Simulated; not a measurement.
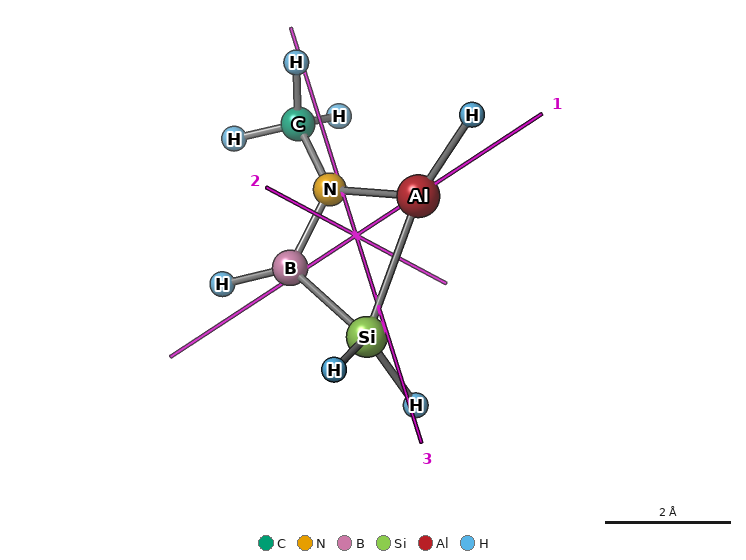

The three principal axes of inertia are drawn and numbered. Atoms fade into the background with distance from the viewer. The geometry was computed by an optimisation with PBE-D4/def2-SVP. No frequency run is at hand to confirm it as a minimum. Masses are those of the most abundant isotopes; constants are for the rigid equilibrium geometry.

Q: Which line is the a axis (least moment of inertia), which b and which c?

A: a is line 3, b is line 1, c is line 2; the moments are 91.1, 223, 304 u Å².

Q: What kind of rotor is it, and what are its rotational constants in cm⁻¹?

A: An asymmetric top (C1): A = 0.185, B = 0.0758, C = 0.0555 cm⁻¹. Ray's parameter κ is −0.69, nearer the prolate limit.

The calculation behind this (12 atoms in its input) took 27 s of wall time on 4 threads of Arm Neoverse V1. The host was shared, so the time is rough. The program was a development build.
